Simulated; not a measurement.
# Electron transmission: H₂ in line between two Na chains

The transmission of H₂ in line between two Na chains, at zero bias (PBE). The grey steps count the channels that the perfect lead has open at each energy, the most that could pass. The atoms stand where they were built, without relaxation. Both spins are treated alike.

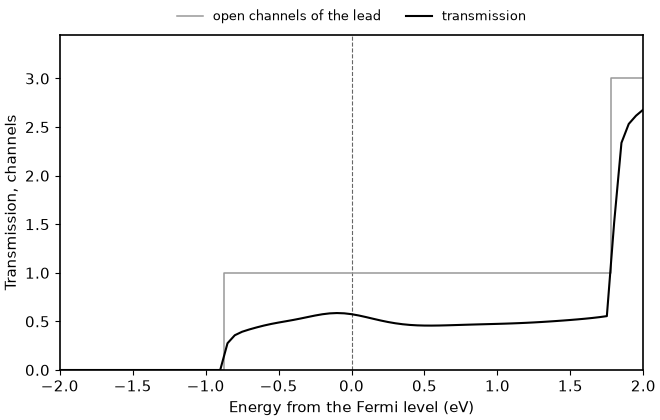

At the Fermi level the lead offers one channel for each spin, of which 0.574 gets through. That makes a conductance of 0.574 G₀ (G₀ = 2e²/h). The leads are straight, evenly spaced chains, which a free chain of such atoms needn't be.

Values given without a source come from calculations.

Measured cost: 23 min on 2 threads of Intel Xeon 6975P-C (Granite Rapids), shared host (SCF and transmission, PBE, Na6H, 14 atoms, k-mesh 1×1×2, cutoff 420 eV).
